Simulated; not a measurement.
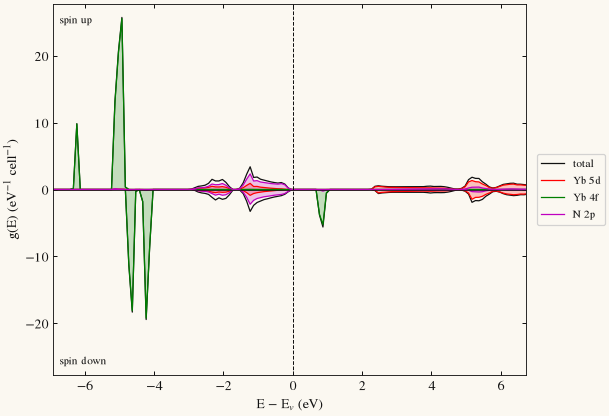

Density of states. Energies are counted from the top of the valence band. The partial curves are projected on Löwdin-orthogonalised atomic shells. Spin-down states are drawn negative.

System: YbN, space group F-43m (No. 216), 2 atoms in the cell, zincblende type.

```cif
data_structure
_symmetry_space_group_name_H-M 'P 1'
_symmetry_Int_Tables_number 1
_cell_length_a 3.6503
_cell_length_b 3.6503
_cell_length_c 3.6503
_cell_angle_alpha 60.000
_cell_angle_beta 60.000
_cell_angle_gamma 60.000
_cell_volume 34.39
loop_
_atom_site_label
_atom_site_type_symbol
_atom_site_fract_x
_atom_site_fract_y
_atom_site_fract_z
_atom_site_occupancy
Yb1 Yb 0.00000 0.00000 0.00000 1
N1 N 0.25000 0.25000 0.25000 1
```

DFT PBE+U, scalar-relativistic, plane waves, PAW, Ueff = 5 eV on Yb f, spin-polarised, 8×8×8 k mesh, 420 eV cutoff, Gaussian smearing of 0.05 eV.

Is there a gap at the Fermi level, and how wide?

Answer. There is a gap; over the k points computed it is 0.74 eV.

What do the unequal spin channels mean for the moment?

Answer. The two spin channels differ: the cell has a net moment of 1.0 μB, with spin up in the majority.

How wide is the upper valence band?

Answer. The upper group of valence states starts about 2.8 eV under the valence-band top, with a gap beneath it; it holds about 6 electrons a cell.

What is the character of the states on either side of the gap?

Answer. By projected weight, the top eV of the valence band is N 2p (80 %) and Yb 5d (15 %); the bottom eV of the conduction band is Yb 4f almost alone. The gap is of charge-transfer type, from anion p to metal f states.

The structure was built from a prototype or by substitution, so it need not be a known phase. Spin-orbit coupling is left out, which matters for Yb.

Timing: the PBE+U single point behind this (2 atoms in its input) took 5.6 s on 2 threads of Arm Neoverse V2, with a peak memory of 0.4 GiB. Command: `dft run input.yaml --threads 2 --pin off --max-ram 2662MiB --backend cpu --events-out ev --progress --plain --runs-dir out`. The host was shared, and the program was a development build.
